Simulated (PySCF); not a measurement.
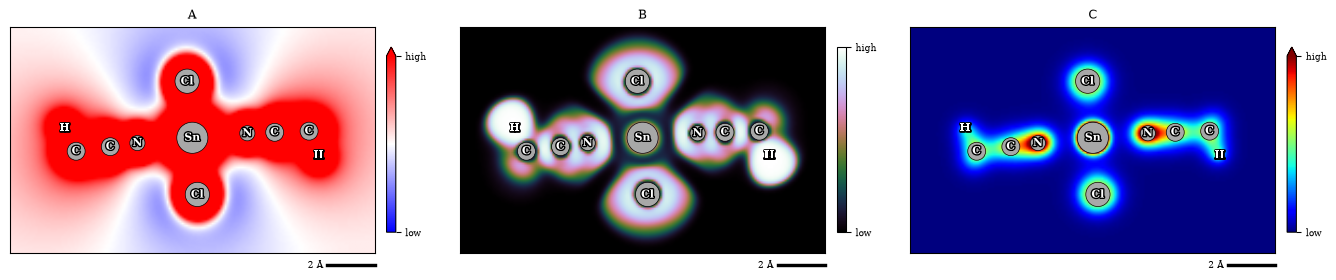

C$_{4}$H$_{6}$Cl$_{4}$N$_{2}$Sn (trans-Sn(NCMe)2Cl4): 3 fields on the plane of atoms N2, Sn1 and Cl14, with unlabelled colour scales. Grey discs cover the atomic cores.

Geometry: PBE0-D3(BJ)/def2-SVP; core potentials replace the inner electrons of Sn.

All numbers below come from PBE0/def2-SVPD, SCF density, gas phase, scalar-relativistic core potentials on the heavy atoms (PySCF).

Question: Match the panels to the quantities (electron density, electron localisation function and electrostatic potential).

Answer: Panel A: electrostatic potential (strongly positive close to the atoms, with negative regions outside electron-rich atoms). Panel B: electron localisation function. Panel C: electron density. From the grid: C–N (1.15 Å): ρ is about 3.5 e/Å³ halfway; the ELF peaks at about 0.85 between the atoms; a short, multiple covalent bond. C–C (1.45 Å): ρ at the midpoint is about 1.8 e/Å³; the ELF peaks at about 0.95 between the atoms; a covalent bond.

The TDDFT PBE0/def2-SVPD run behind this (17 atoms in its input) took 3.5 min on one thread of Intel Xeon at 2.7 GHz, with a peak memory of 1.6 GiB. The host was shared with other jobs, which can slow a run.
